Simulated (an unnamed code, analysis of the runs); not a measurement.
# Scatterers in a linear Na chain, part 3 of 6

Wanted: T(E), conductance and thermopower of the chain with each of a few defects.

unnamed code; DFT PBE, plane waves, PAW; relaxation of a chain's period (the session's first sound run).

So far, channels at the energy nearest the Fermi level, one spin: step 3 (the wire at its relaxed period) 1.

## (5) The open system, 13 atoms, defect C set into the chain

This step: DFT PBE, plane waves, PAW; transmission of a junction in a chain (unnamed code).

The cell is now read as a scatterer between two semi-infinite leads, named by two sites one period apart. The scattering states in its self-consistent potential are matched to the leads' states at each energy. One point across is taken, as for a wire in vacuum.

Contents of input.yaml:

```yaml
crystal:
  lattice:
    - [7.5, 0.0, 0.0]
    - [0.0, 7.5, 0.0]
    - [0.0, 0.0, 41.9457583167]
  atoms:
    - { symbol: Na, position: [0.5, 0.5, 0.0] }
    - { symbol: Na, position: [0.5, 0.5, 0.080332633] }
    - { symbol: Na, position: [0.5, 0.5, 0.160665265] }
    - { symbol: Na, position: [0.5, 0.5, 0.240997898] }
    - { symbol: Na, position: [0.5, 0.5, 0.322051497] }
    - { symbol: Na, position: [0.5, 0.5, 0.4001796911] }
    - { symbol: Na, position: [0.5, 0.5, 0.4839294889] }
    - { symbol: Na, position: [0.5, 0.5, 0.5971042679] }
    - { symbol: Na, position: [0.5, 0.5, 0.6808275407] }
    - { symbol: Na, position: [0.5, 0.5, 0.759002102] }
    - { symbol: Na, position: [0.5, 0.5, 0.839334735] }
    - { symbol: Na, position: [0.5, 0.5, 0.919667367] }
    - { symbol: C, position: [0.5, 0.5, 0.540540378] }
kpoints:
  mp_grid: { grid: [1, 1, 3] }
scf:
  occupations: { method: fermi_dirac, width: 0.05 }
hamiltonian:
  xc: pbe
output:
  transmission:
    e_range: [-2, 2]
    de: 0.035
    kmesh: [1, 1]
    reduced_basis: true
    leads: [[11, 0]]
  dos: { projected: true, e_range: [-4, 3] }
  write_potential: true
  write_density: true
  volumetric_format: npy
  elf: true
```

Launch:

```
dft run input.yaml --threads 4 --pin off --max-ram 8192MiB --backend cpu --events-out ev --progress --plain --runs-dir out
```

Numbers of over 12 decimals in the logs are rounded to 6 here.

What it wrote:

```text
[...]
Crystal: 13 atoms, lattice volume = 2359.449 Å³
Basis set: ecut = 420 eV, 46181 PW (Γ)
Bands: 69, of which v1, the nominal top of the filled ones, is band 56 counted from 1 (55 counted from 0)
Symmetry: 8 space group operations
[...]
k-points: 2 of 3 (time reversal used)
[...]
SCF iter   1: F=—  HF=-18075.940809 eV  |F-HF|=—  |Δ(HF+E_count)|=         —  Δρ=4.70e-3  dr2=8.75e0  ethr=1.77e-3  ⟨swp⟩=13.0  Hψ=690  notcnv=0  defer=3
[...]
SCF iter  13: F=-18075.767534 eV  HF=-18075.767534 eV  |F-HF|=4.91e-9  |Δ(HF+E_count)|=   2.81e-8  Δρ=2.81e-7  dr2=1.40e-8  ethr=8.93e-11  ⟨swp⟩=34.0  Hψ=522  notcnv=0
SCF 1 converged in 13 iterations: F = -18075.767534 eV  dr2 = 1.40e-8
[...]
transmission: 53 of 318 steps passed
transmission: 106 of 318 steps passed
[...]
transmission: 318 of 318 steps passed
WARN: The output density's exchange-correlation potential varies sharply where the density is thin. Do not read a vacuum level from v_tot or v_xc, or from such a field of the output density. On a cell that repeats whose density bears no net charge and no dipole along the vacuum's axis use v_es (v_loc + v_h of the components); under efield.dipole_correction with no amplitude use v_es + v_field, which holds any externa [...]
SCF converged after 13 iterations
Free energy (F): -18075.767534 eV
[...]
Internal energy: -18075.569077 eV  (E = F + TS)
E sigma→0 (E₀):  -18075.668305 eV
Entropy (-TS):   -0.198457 eV (-15.266 meV/atom)
Fermi energy:    -2.240309 eV
[...]
--- Band table (eV) ---
  k-point 0: bands = [... 52 lower, -2.8784, -2.6039, -2.4858, -2.2168, -2.2168, -2.1248, -1.9303, -1.4708, ... 9 higher]
  k-point 1: bands = [... 52 lower, -2.8011, -2.6764, -2.4070, -2.2168, -2.2168, -2.2067, -1.8451, -1.5615, ... 9 higher]
--- Transmission ---
  basis      : 497 plane waves across, 53 finite elements along
  points     : 1, standing for a mesh of 1 x 1
[...]
crystal 0  : Na1, at the sites [11, 0], period 3.3696 Å, over 23.59 Å; its Hamiltonian steps by up to 16.3 meV
[...]
filled         : 9.1 meV over the level at which it is neutral
    channels       : 1.000000e0 a spin
[...]
junction   : crystal 0 to crystal 0, 1.68 to 40.26 Å
    transmission   : 3.869033e-1 a spin
    error estimate : 1.450945e-4 a spin from the reduction of the transverse basis, at the most 1.881690e-3 at -0.810000 eV
    conductance    : 5.2799e13 S/m² at 300 K (5.2747e13 on every other energy)
    error estimate : 0.1 % from the energy spacing and 0.0 % from band edges of the leads and from resonances (wavevectors taken as independent; lower de), 0.0 % from the reduction of the transverse basis, 3.9 % from the steps of its leads' Hamiltonians or their offsets (lay more layers), 1.1 % from the distance to neutral
    resistance     : 1.1680e-2 Ω µm² beyond half of each lead's own
```

Wall time 40 s (4 threads of AMD EPYC 7R13 (Zen 3), shared host); peak memory 2 GiB.

Numbers from this step:

| Property | Result |
| --- | --- |
| energy at zero smearing | -18075.6683 eV |
| transmission at the energy nearest the Fermi level, one spin | 0.3869 |
| step of the lead's Hamiltonian | 16.3 meV |
| conductance of the junction | 0.3833 G₀ |

Transmission, one spin against energy, zero at the Fermi level:

| energy (eV) | transmission, one spin |
| --- | --- |
| -2.0000 | 0 |
| -1.7550 | 0 |
| -1.5100 | 0 |
| -1.2650 | 0 |
| -0.9850 | 0 |
| -0.7400 | 0.961 |
| -0.7050 | 1.000 |
| -0.4950 | 0.633 |
| -0.2500 | 0.435 |
| -0.0050 | 0.387 |
| 0.2400 | 0.286 |
| 0.4850 | 0.269 |
| 0.7650 | 0.264 |
| 1.0100 | 0.244 |
| 1.2550 | 0.233 |
| 1.5000 | 0.219 |
| 1.7450 | 0.184 |

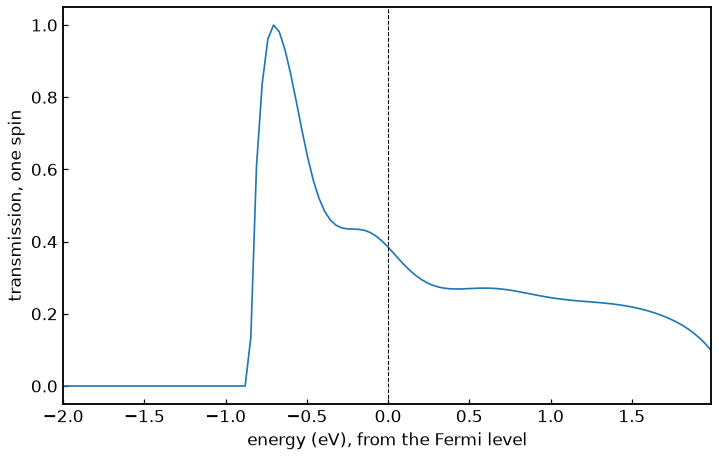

Transmission, one spin, plotted against energy.

The open channels of the lead, one spin by energy, zero at the Fermi level:

| energy (eV) | open channels of the lead, one spin |
| --- | --- |
| -0.9850 | 0 |
| -0.7400 | 1 |
| -0.4950 | 1 |
| -0.2500 | 1 |
| -0.0050 | 1 |
| 0.2400 | 1 |
| 0.4850 | 1 |
| 0.7650 | 1 |
| 1.0100 | 1 |
| 1.2550 | 1 |
| 1.5000 | 1 |
| 1.7450 | 1 |

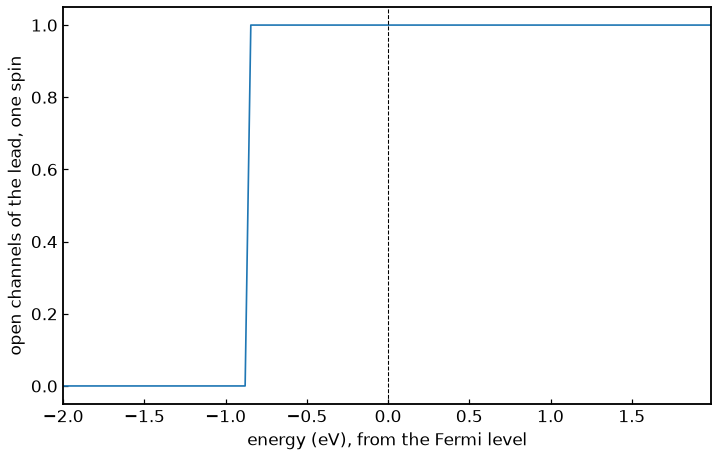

Open channels of the lead, one spin against energy.

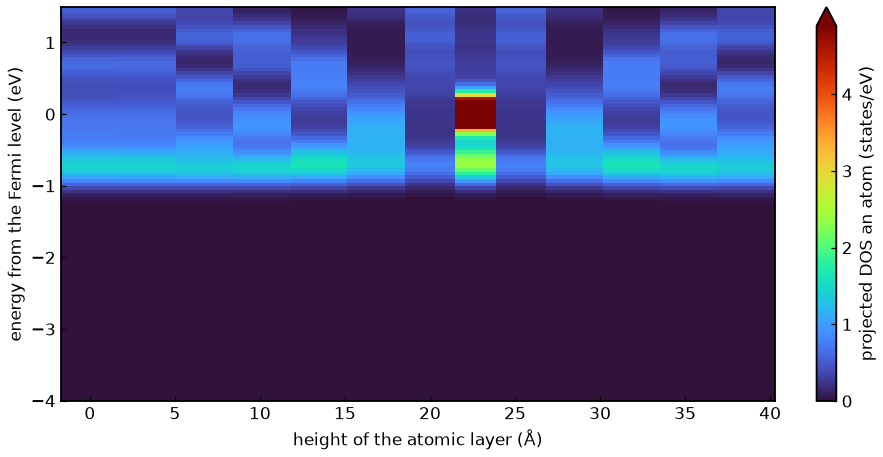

Projected DOS an atom over height of the atomic layer and energy from the Fermi level. Layers: Na Na Na Na Na Na Na C Na Na Na Na Na (hydrogen named only where alone); broadened by a Gaussian of 0.15 eV, since few k-points sample the long cell.

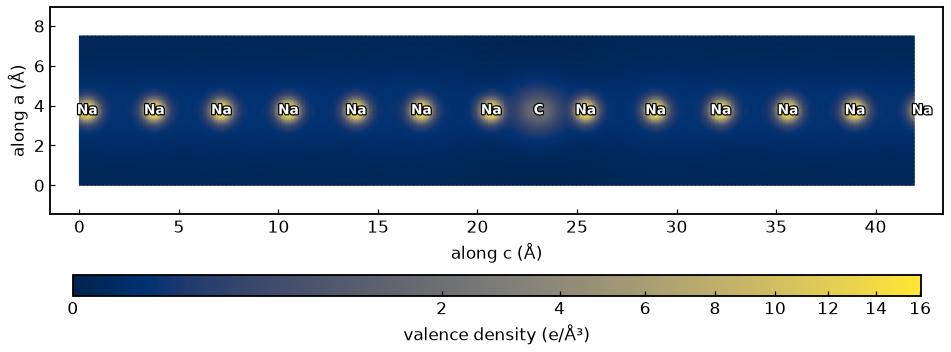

Valence density in the ca plane at fractional y = 0.500, with atoms of Na and C within 0.2 Å of it. It is the smooth field of the valence electrons, not physical close to the nuclei. The colour scale is stretched toward low values.

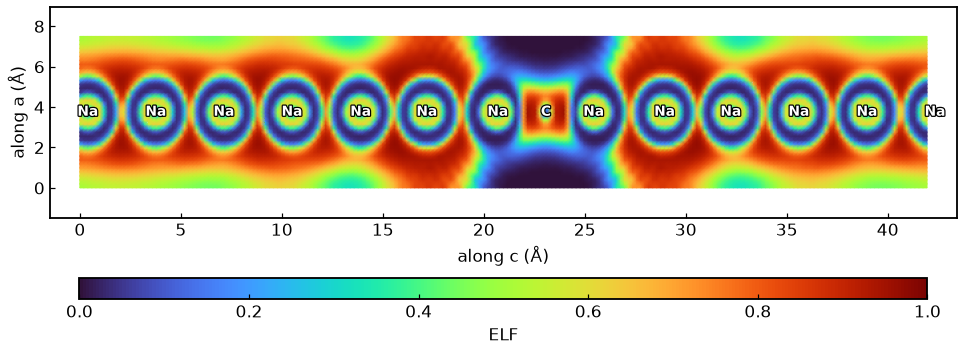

ELF in the ca plane at fractional y = 0.500, with atoms of Na and C within 0.2 Å of it. It is the smooth field of the valence electrons, not physical close to the nuclei.

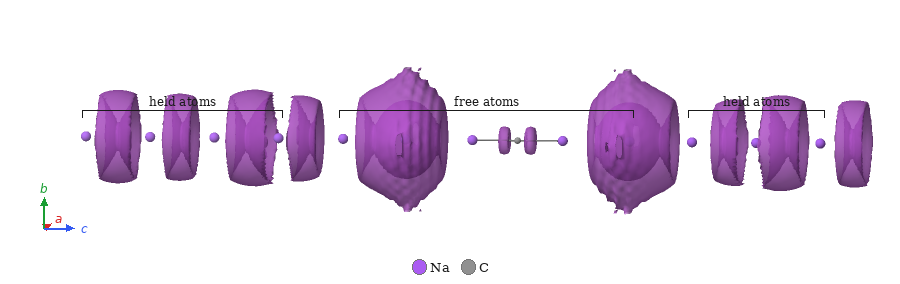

Surface of ELF = 0.85.

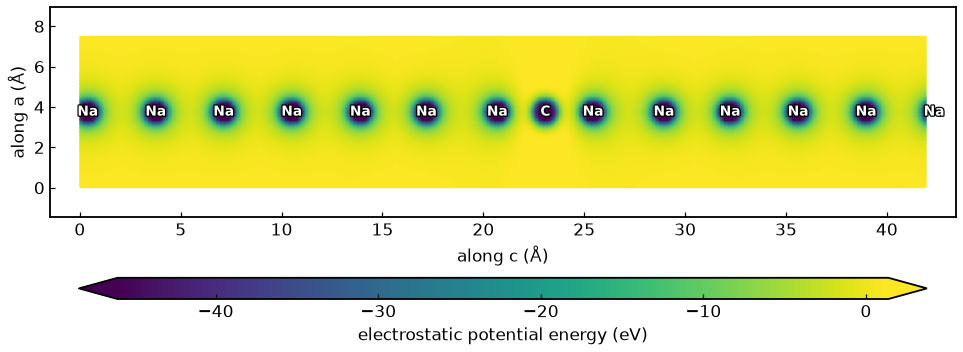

Electrostatic potential energy in the ca plane at fractional y = 0.500, with atoms of Na and C within 0.2 Å of it. With pseudopotentials it is smooth inside the atoms' cores, unlike the true potential.

By hand: the program gives 5.2799 × 10^13 S/m² over the cell's cross-section of 56.25 Å² = 5.625 × 10^-19 m², so one cell conducts 2.970 × 10^-5 S. Divided by G0 = 2e²/h = 7.748 × 10^-5 S this is 0.383 G0, a resistance of 33.7 kΩ.

The conductance is 0.383 G₀, with 1 channel a spin open in the lead. The lead's Hamiltonian steps by 16.3 meV, which the program lets pass, though it counts in the error estimate.

## (6) Landauer integrals, 13 atoms

This step: Landauer integrals over the computed T(E), interpolated linearly between its energies (analysis of the runs above).

Conductance and thermopower are moments of T(E) over the thermal window; sliding the window along E stands for a gate that leaves T(E) rigid.

This step gave:

* conductance at 300 K, interpolated from T(E): 0.3832 G₀
* thermopower at 300 K: 8.445 μV/K
* Lorenz number over L0: 0.9871

T(E) held rigid; rough near sharp steps of T(E). Table of conductance at 300 K by shift of the leads' level:

| shift of the leads' level (eV) | conductance at 300 K (G₀) |
| --- | --- |
| -0.95 | 0.00976 |
| -0.80 | 0.593 |
| -0.65 | 0.930 |
| -0.50 | 0.652 |
| -0.35 | 0.466 |
| -0.20 | 0.434 |
| -0.05 | 0.404 |
| 0.10 | 0.336 |
| 0.25 | 0.286 |
| 0.45 | 0.269 |
| 0.60 | 0.271 |
| 0.75 | 0.265 |
| 0.90 | 0.253 |
| 1.05 | 0.242 |
| 1.20 | 0.235 |
| 1.35 | 0.229 |
| 1.50 | 0.218 |
| 1.65 | 0.200 |

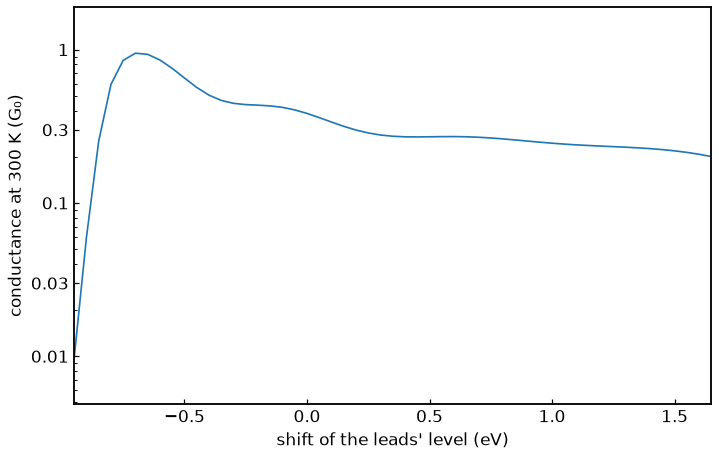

Conductance at 300 K against shift of the leads' level.

T(E) held rigid; rough near sharp steps of T(E). Thermopower at 300 K against shift of the leads' level:

| shift of the leads' level (eV) | thermopower at 300 K (μV/K) |
| --- | --- |
| -0.95 | -435 |
| -0.80 | -75.2 |
| -0.65 | 7.25 |
| -0.50 | 21.1 |
| -0.35 | 9.18 |
| -0.20 | 1.41 |
| -0.05 | 6.60 |
| 0.10 | 9.61 |
| 0.25 | 5.50 |
| 0.45 | -0.0268 |
| 0.60 | 0.171 |
| 0.75 | 1.82 |
| 0.90 | 2.44 |
| 1.05 | 1.84 |
| 1.20 | 1.22 |
| 1.35 | 1.58 |
| 1.50 | 3.04 |
| 1.65 | 5.69 |

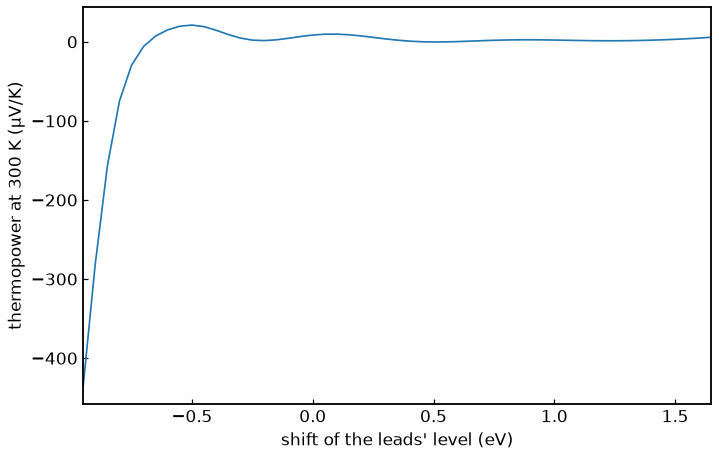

Thermopower at 300 K, plotted against shift of the leads' level.

The two levels move by half the bias each and T(E) is held rigid. The current from the zero-bias T(E) by bias:

| bias (V) | current from the zero-bias T(E) (μA) |
| --- | --- |
| 0.000 | 0 |
| 0.100 | 2.97 |
| 0.200 | 5.91 |
| 0.300 | 8.82 |
| 0.400 | 11.7 |
| 0.500 | 14.5 |
| 0.600 | 17.3 |
| 0.700 | 20.1 |
| 0.800 | 23.0 |
| 0.900 | 26.1 |
| 1.000 | 29.5 |
| 1.100 | 33.3 |
| 1.200 | 37.5 |
| 1.300 | 42.0 |
| 1.400 | 46.7 |
| 1.500 | 51.3 |
| 1.600 | 55.1 |
| 1.700 | 57.8 |
| 1.800 | 59.3 |
| 1.900 | 60.4 |
| 2.000 | 61.3 |

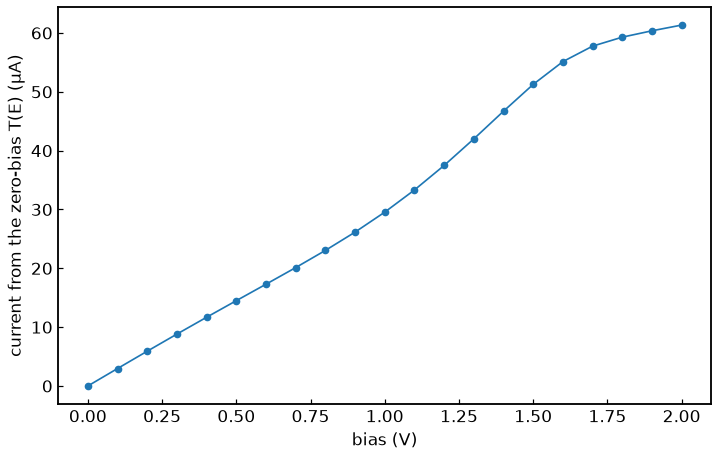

Current from the zero-bias T(E) against bias.

By hand, Mott's formula: S = −(π²k²T/3e) d ln T/dE, and π²k²T/3e = 7.33 μV/K × eV at 300 K. The computed T is 0.416 at -0.075 eV and 0.352 at +0.065 eV, so d ln T/dE ≈ -1.18 per eV and S ≈ 8.67 μV/K, against 8.45 from the integrals.

The thermopower is 8.45 μV/K. The Lorenz ratio is 0.99, where the Wiedemann-Franz law gives 1. Moving the level by up to 0.1 eV either way gives 4.4 to 9.6 μV/K.

(Continued in part 4 of 6.)

[Logs are printed without paths, hosts, clocks, repeated set-up lines and the standing remarks that a program may print on its own settings, such as how far it seeks lower states.]

[Hosts, paths, dates, database ids (printed as entryN), source tags and the programs' standing remarks are cut or masked in the printed files.]
